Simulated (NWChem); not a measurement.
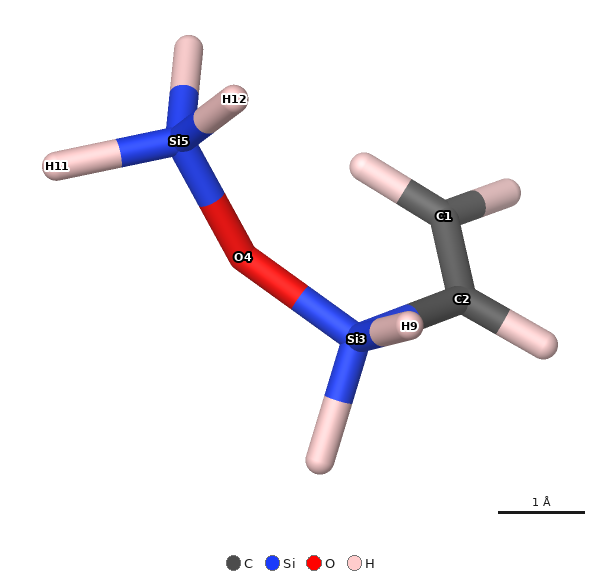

Fig. 1: The structure as given in the input (stick view, seen at a tilt; atoms are numbered from 1 in the order of the input). Bond lengths as drawn: C–C 1.33 Å, C–H 1.09 Å, C–Si 1.85 Å, H–Si 1.48 to 1.49 Å and O–Si 1.63 to 1.64 Å.

Run report: C2H8OSi2, energy and gradient calculation

C2H8OSi2, SMILES C=C[SiH2]O[SiH3], computed with HF/3-21G, RHF (NWChem 7.3.0).

The geometry comes from this level: PBE0-D4/def2-TZVP.

Output:
```
Northwest Computational Chemistry Package (NWChem) 7.3.0
             --------------------------------------------------------

           Job information
           ---------------

    nwchem branch   = 7.3.0
    use scalapack   = T
    input           = mymol.nw
    prefix          = mymol.
    data base       = ./mymol.db
    status          = startup
    nproc           =        1

           Memory information
           ------------------

    heap     =     28835834 doubles =      220.0 Mbytes
    stack    =    115343359 doubles =      880.0 Mbytes
    global   =    144179200 doubles =     1100.0 Mbytes (distinct from heap & stack)
    total    =    288358393 doubles =     2200.0 Mbytes
    verify   = yes
    hardfail = no

           Directory information
           ---------------------

  0 permanent = .
  0 scratch   = .

                                NWChem Input Module
                                -------------------

                                     C2H8OSi2
                                     --------

 Scaling coordinates for geometry "geometry" by  1.889725989
 (inverse scale =  0.529177249)

                             Geometry "geometry" -> ""
                             -------------------------

 Output coordinates in angstroms (scale by  1.889725989 to convert to a.u.)

  No.       Tag          Charge          X              Y              Z
 ---- ---------------- ---------- -------------- -------------- --------------
    1 C                    6.0000     0.34130000     1.84960000    -1.00090000
    2 C                    6.0000    -0.12800000     0.80440000    -1.67630000
    3 Si                  14.0000    -0.73460000    -0.74210000    -0.85500000
    4 O                    8.0000    -0.57740000    -0.60410000     0.76740000
    5 Si                  14.0000     0.36460000    -0.91210000     2.06510000
    6 H                    1.0000     0.69620000     2.74860000    -1.49690000
    7 H                    1.0000     0.38770000     1.85170000     0.08440000
    8 H                    1.0000    -0.15460000     0.86130000    -2.76420000
    9 H                    1.0000     0.04630000    -1.91540000    -1.33730000
   10 H                    1.0000    -2.16900000    -0.97160000    -1.16680000
   11 H                    1.0000    -0.48370000    -1.43260000     3.16540000
   12 H                    1.0000     1.40690000    -1.91590000     1.72270000
   13 H                    1.0000     1.02480000     0.34370000     2.50730000

      Atomic Mass
      -----------

      C                 12.000000
      Si                27.976930
      O                 15.994910
      H                  1.007825

 Effective nuclear repulsion energy (a.u.)     282.6327785417

            Nuclear Dipole moment (a.u.)
            ----------------------------
        X                 Y               Z
 ---------------- ---------------- ----------------
   -14.6733443561   -23.6174174601    14.6113613437

            XYZ format geometry
            -------------------
    13
 geometry
 C                     0.34130000     1.84960000    -1.00090000
 C                    -0.12800000     0.80440000    -1.67630000
 Si                   -0.73460000    -0.74210000    -0.85500000
 O                    -0.57740000    -0.60410000     0.76740000
 Si                    0.36460000    -0.91210000     2.06510000
 H                     0.69620000     2.74860000    -1.49690000
 H                     0.38770000     1.85170000     0.08440000
 H                    -0.15460000     0.86130000    -2.76420000
 H                     0.04630000    -1.91540000    -1.33730000
 H                    -2.16900000    -0.97160000    -1.16680000
 H                    -0.48370000    -1.43260000     3.16540000
 H                     1.40690000    -1.91590000     1.72270000
 H                     1.02480000     0.34370000     2.50730000

 ==============================================================================
                                internuclear distances
 ------------------------------------------------------------------------------
       center one      |      center two      | atomic units |  angstroms
 ------------------------------------------------------------------------------
    2 C                |   1 C                |     2.51330  |     1.32998
    3 Si               |   2 C                |     3.50194  |     1.85315
    4 O                |   3 Si               |     3.09127  |     1.63583
    5 Si               |   4 O                |     3.08567  |     1.63287
    6 H                |   1 C                |     2.05292  |     1.08636
    7 H                |   1 C                |     2.05280  |     1.08629
    8 H                |   2 C                |     2.05926  |     1.08971
    9 H                |   3 Si               |     2.81503  |     1.48965
   10 H                |   3 Si               |     2.80762  |     1.48573
   11 H                |   5 Si               |     2.80368  |     1.48364
   12 H                |   5 Si               |     2.81007  |     1.48702
   13 H                |   5 Si               |     2.80829  |     1.48608
 ------------------------------------------------------------------------------
                         number of included internuclear distances:         12
 ==============================================================================

 ==============================================================================
                                 internuclear angles
 ------------------------------------------------------------------------------
        center 1       |       center 2       |       center 3       |  degrees
 ------------------------------------------------------------------------------
    2 C                |   1 C                |   6 H                |   122.26
    2 C                |   1 C                |   7 H                |   121.60
    6 H                |   1 C                |   7 H                |   116.14
    1 C                |   2 C                |   3 Si               |   123.11
    1 C                |   2 C                |   8 H                |   118.33
    3 Si               |   2 C                |   8 H                |   118.56
    2 C                |   3 Si               |   4 O                |   109.74
    2 C                |   3 Si               |   9 H                |   110.01
    2 C                |   3 Si               |  10 H                |   110.61
    4 O                |   3 Si               |   9 H                |   109.71
    4 O                |   3 Si               |  10 H                |   108.30
    9 H                |   3 Si               |  10 H                |   108.45
    3 Si               |   4 O                |   5 Si               |   145.87
    4 O                |   5 Si               |  11 H                |   109.01
    4 O                |   5 Si               |  12 H                |   110.41
    4 O                |   5 Si               |  13 H                |   109.47
   11 H                |   5 Si               |  12 H                |   109.56
   11 H                |   5 Si               |  13 H                |   109.26
   12 H                |   5 Si               |  13 H                |   109.12
 ------------------------------------------------------------------------------
                            number of included internuclear angles:         19
 ==============================================================================

                      Basis "ao basis" -> "" (spherical)
                      -----
  [basis functions not shown]

 Summary of "ao basis" -> "" (spherical)
 ------------------------------------------------------------------------------
       Tag                 Description            Shells   Functions and Types
 ---------------- ------------------------------  ------  ---------------------
 C                           3-21G                   5        9   3s2p
 Si                          3-21G                   7       13   4s3p
 O                           3-21G                   5        9   3s2p
 H                           3-21G                   2        2   2s

                                 NWChem SCF Module
                                 -----------------

                                     C2H8OSi2

  ao basis        = "ao basis"
  functions       =    69
  atoms           =    13
  closed shells   =    28
  open shells     =     0
  charge          =   0.00
  wavefunction    = RHF
  input vectors   = atomic
  output vectors  = ./mymol.movecs
  use symmetry    = F
  symmetry adapt  = F

 Summary of "ao basis" -> "ao basis" (spherical)
 ------------------------------------------------------------------------------
       Tag                 Description            Shells   Functions and Types
 ---------------- ------------------------------  ------  ---------------------
 C                           3-21G                   5        9   3s2p
 Si                          3-21G                   7       13   4s3p
 O                           3-21G                   5        9   3s2p
 H                           3-21G                   2        2   2s

 Forming initial guess at       0.0s

      Superposition of Atomic Density Guess
      -------------------------------------

 Sum of atomic energies:        -727.93224036

      Non-variational initial energy
      ------------------------------

 Total energy =    -730.147313
 1-e energy   =   -1567.328013
 2-e energy   =     554.547922
 HOMO         =      -0.317670
 LUMO         =       0.012046

 Starting SCF solution at       0.2s

 ----------------------------------------------
         Quadratically convergent ROHF

 Convergence threshold     :          1.000E-08
 Maximum no. of iterations :           80
 Final Fock-matrix accuracy:          1.000E-10
 ----------------------------------------------

              iter       energy          gnorm     gmax       time
             ----- ------------------- --------- --------- --------
                 1     -729.1892245752  1.02D+00  3.08D-01      0.5
                 2     -729.2479055782  3.21D-01  7.88D-02      1.0
                 3     -729.2568269993  1.20D-02  3.44D-03      1.6
                 4     -729.2568429758  6.53D-05  2.30D-05      2.6
                 5     -729.2568429765  3.89D-09  6.88D-10      4.6

       Final RHF  results
       ------------------

         Total SCF energy =   -729.256842976534
      One-electron energy =  -1569.983333178654
      Two-electron energy =    558.093711660391
 Nuclear repulsion energy =    282.632778541728

        Time for solution =      4.4s

             Final eigenvalues
             -----------------

              1
    1  -68.3377
    2  -68.3356
    3  -20.4408
    4  -11.1869
    5  -11.1674
    6   -6.1399
    7   -6.1369
    8   -4.2362
    9   -4.2360
   10   -4.2357
   11   -4.2335
   12   -4.2331
   13   -4.2328
   14   -1.3224
   15   -1.0425
   16   -0.8128
   17   -0.7677
   18   -0.6837
   19   -0.6382
   20   -0.5938
   21   -0.5761
   22   -0.5705
   23   -0.5349
   24   -0.4847
   25   -0.4709
   26   -0.4416
   27   -0.4253
   28   -0.3805
   29    0.1496
   30    0.1579
   31    0.2038
   32    0.2238
   33    0.2306
   34    0.2478
   35    0.2844
   36    0.2964
   37    0.3165
   38    0.3204

 center of mass
 --------------
 x =  -0.29554301 y =  -0.44562733 z =   0.26749724

 moments of inertia (a.u.)
 ------------------
        1197.414661178324         -60.421520671766        -134.694101361945
         -60.421520671766         918.839840362784         310.601383647501
        -134.694101361945         310.601383647501         506.380754486999

  Mulliken analysis of the total density
  --------------------------------------

    Atom       Charge   Shell Charges
 -----------   ------   -------------------------------------------------------
    1 C    6     6.39   1.99  0.40  1.57  0.97  1.46
    2 C    6     6.76   1.99  0.37  1.57  1.08  1.75
    3 Si  14    12.49   2.00  1.97  5.87  0.67  1.40  0.30  0.28
    4 O    8     9.07   1.98  0.39  2.13  1.49  3.07
    5 Si  14    12.75   2.00  1.97  5.87  0.68  1.44  0.42  0.38
    6 H    1     0.78   0.47  0.31
    7 H    1     0.78   0.47  0.30
    8 H    1     0.77   0.46  0.31
    9 H    1     1.25   0.43  0.82
   10 H    1     1.25   0.43  0.81
   11 H    1     1.23   0.43  0.80
   12 H    1     1.24   0.43  0.81
   13 H    1     1.24   0.43  0.81

       Multipole analysis of the density wrt the origin
       ------------------------------------------------

     L   x y z        total         open         nuclear
     -   - - -        -----         ----         -------
     0   0 0 0     -0.000000      0.000000     56.000000

     1   1 0 0      0.376510      0.000000    -14.673344
     1   0 1 0      0.142801      0.000000    -23.617417
     1   0 0 1     -0.134580      0.000000     14.611361

     2   2 0 0    -38.474414      0.000000     76.811767
     2   1 1 0      0.625732      0.000000     42.150532
     2   1 0 1      1.082527      0.000000     72.764296
     2   0 2 0    -35.368270      0.000000    245.918689
     2   0 1 1     -0.936605      0.000000   -178.593254
     2   0 0 2    -34.197314      0.000000    463.644254

                              NWChem Gradients Module
                              -----------------------

                                     C2H8OSi2

  wavefunction    =   RHF

                         RHF ENERGY GRADIENTS

    atom               coordinates                        gradient
                 x          y          z           x          y          z
   1 C       0.644963   3.495237  -1.891427    0.001207   0.002222   0.001618
   2 C      -0.241885   1.520096  -3.167748   -0.009632  -0.021108   0.009515
   3 Si     -1.388193  -1.402366  -1.615716    0.018227   0.009406   0.011876
   4 O      -1.091128  -1.141583   1.450176   -0.002639   0.001154   0.003174
   5 Si      0.688994  -1.723619   3.902473   -0.002614  -0.001076  -0.021882
   6 H       1.315627   5.194101  -2.828731    0.002802   0.006872  -0.004360
   7 H       0.732647   3.499206   0.159493    0.000262  -0.000766   0.008898
   8 H      -0.292152   1.627621  -5.223581   -0.000228   0.000532  -0.007657
   9 H       0.087494  -3.619581  -2.527131   -0.000947   0.000084   0.000525
  10 H      -4.098816  -1.836058  -2.204932   -0.000939   0.000275   0.002065
  11 H      -0.914060  -2.707221   5.981739   -0.002747   0.000565  -0.001448
  12 H       2.658655  -3.620526   3.255431   -0.001071   0.000380  -0.000708
  13 H       1.936591   0.649499   4.738110   -0.001682   0.001461  -0.001615

                 ----------------------------------------
                 |  Time  |  1-e(secs)   |  2-e(secs)   |
                 ----------------------------------------
                 |  CPU   |       0.01   |       0.73   |
                 ----------------------------------------
                 |  WALL  |       0.01   |       0.73   |
                 ----------------------------------------

 Task  times  cpu:        5.3s     wall:        5.3s
 Total times  cpu:        5.3s     wall:        5.3s
```

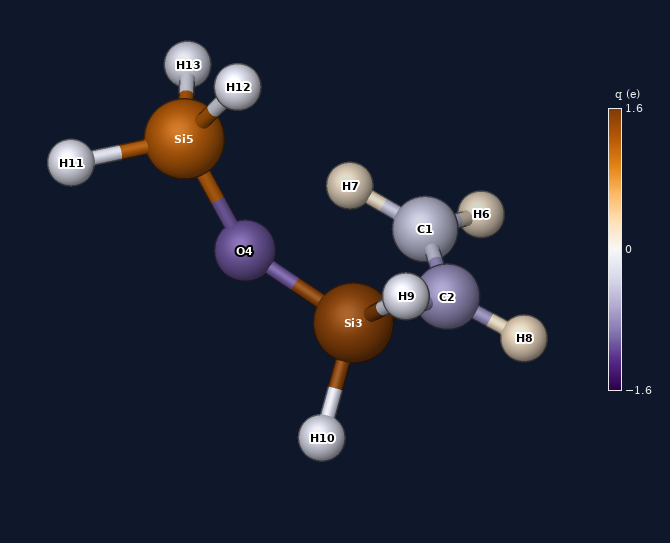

Fig. 2: Mulliken charges, as the colour of each atom (ball-and-stick view, seen at a tilt; atoms are numbered from 1 in the order of the input). By element: C −0.76 to −0.39, Si +1.25 to +1.51, O −1.07 and H −0.25 to +0.23 e.

This output came from the following input.

Input file:
```
start mymol
title "C2H8OSi2"
memory stack 880 mb heap 220 mb global 1100 mb
geometry noautosym nocenter noautoz
   C     0.341300    1.849600   -1.000900
   C    -0.128000    0.804400   -1.676300
   Si   -0.734600   -0.742100   -0.855000
   O    -0.577400   -0.604100    0.767400
   Si    0.364600   -0.912100    2.065100
   H     0.696200    2.748600   -1.496900
   H     0.387700    1.851700    0.084400
   H    -0.154600    0.861300   -2.764200
   H     0.046300   -1.915400   -1.337300
   H    -2.169000   -0.971600   -1.166800
   H    -0.483700   -1.432600    3.165400
   H     1.406900   -1.915900    1.722700
   H     1.024800    0.343700    2.507300
end
basis spherical bse
   C library 3-21G
   Si library 3-21G
   O library 3-21G
   H library 3-21G
end
scf
   thresh 1e-08
   maxiter 80
   noprint "final vectors analysis"
end
task scf gradient
```

Command:
```bash
nwchem mymol.nw > mymol.out
```

Key numbers:

```csv
quantity,value
outcome,converged
total energy,−729.256843 hartree
basis functions,69
largest force,1.290 eV/Å
dipole moment,1.08 D
hardware,"1 thread of Intel Xeon (Sapphire Rapids), 16 GiB of memory available, shared host"
wall time,6 s
peak memory,0.1 GiB
```
